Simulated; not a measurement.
Input file:

```
crystal:
  periodic: [false, false, false]
  atoms:
    - {symbol: C, position_ang: [-0.971803, -0.270317, 0.697213]}
    - {symbol: Sn, position_ang: [0.723249, 0.142615, -0.486635]}
    - {symbol: F, position_ang: [2.282753, 0.307577, 0.594066]}
    - {symbol: F, position_ang: [1.139731, -1.333340, -1.615901]}
    - {symbol: Br, position_ang: [0.661596, 2.117503, -1.921163]}
    - {symbol: H, position_ang: [-1.834165, -0.391980, 0.044231]}
    - {symbol: H, position_ang: [-0.779315, -1.189078, 1.249170]}
    - {symbol: H, position_ang: [-1.129946, 0.559922, 1.383218]}
basis:
  gaussian: {orbitals: def2-TZVPP}
hamiltonian: {xc: pbe0, dispersion: d4}
output: {orbitals: {seedname: orbitals}}
```

Launched as:

```sh
dft run in.yaml --threads 4 --pin off --events-out ev --progress --plain --max-ram 10444MiB
```

Geometry: PBE0-D4/def2-TZVP; core potentials replace the inner electrons of Sn.

All numbers below come from RKS PBE0-D4/def2-TZVPP.

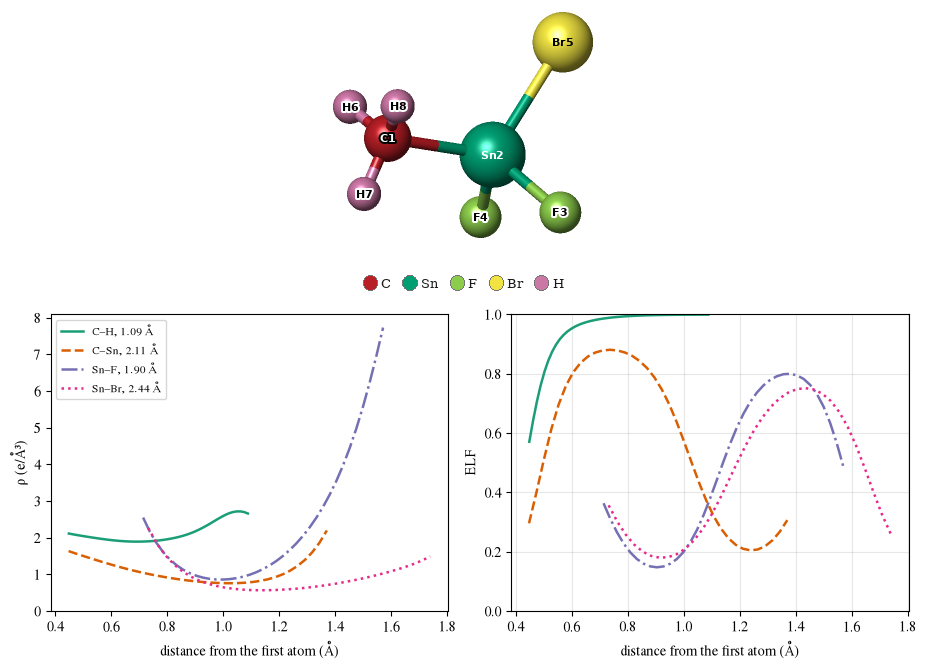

CH₃BrF₂Sn (SMILES [CH3][Sn]([F])([F])[Br]). Electron density and ELF along straight lines between neighbouring atoms. The curves leave out the atomic cores. The structure is drawn too.

**What can be read from the curves?**

C–H (1.09 Å): ρ at the midpoint is about 2 e/Å³; the ELF climbs to about 1 towards the hydrogen, as it does in any bond to H: an ordinary covalent bond to hydrogen.
C–Sn (2.11 Å): ρ at the midpoint is about 0.77 e/Å³; the ELF peaks at about 0.90 in the valence shell of C, 0.7 Å from its nucleus, and drops to about 0.20 between the two atoms.
Sn–F (1.90 Å): ρ is about 0.88 e/Å³ halfway; the ELF peaks at about 0.80 in the valence shell of F, 0.5 Å from its nucleus, and drops to about 0.15 between the two atoms.
Sn–Br (2.44 Å): ρ at the midpoint is about 0.59 e/Å³; the ELF peaks at about 0.75 in the valence shell of Br, 1.0 Å from its nucleus, and drops to about 0.20 between the two atoms.

A run of the PBE0-D4/def2-TZVPP single point behind this (8 atoms in its input) took 3.4 s of wall time on 4 threads of Arm Neoverse V2. The host was shared, so the time is rough. The program was a development build.
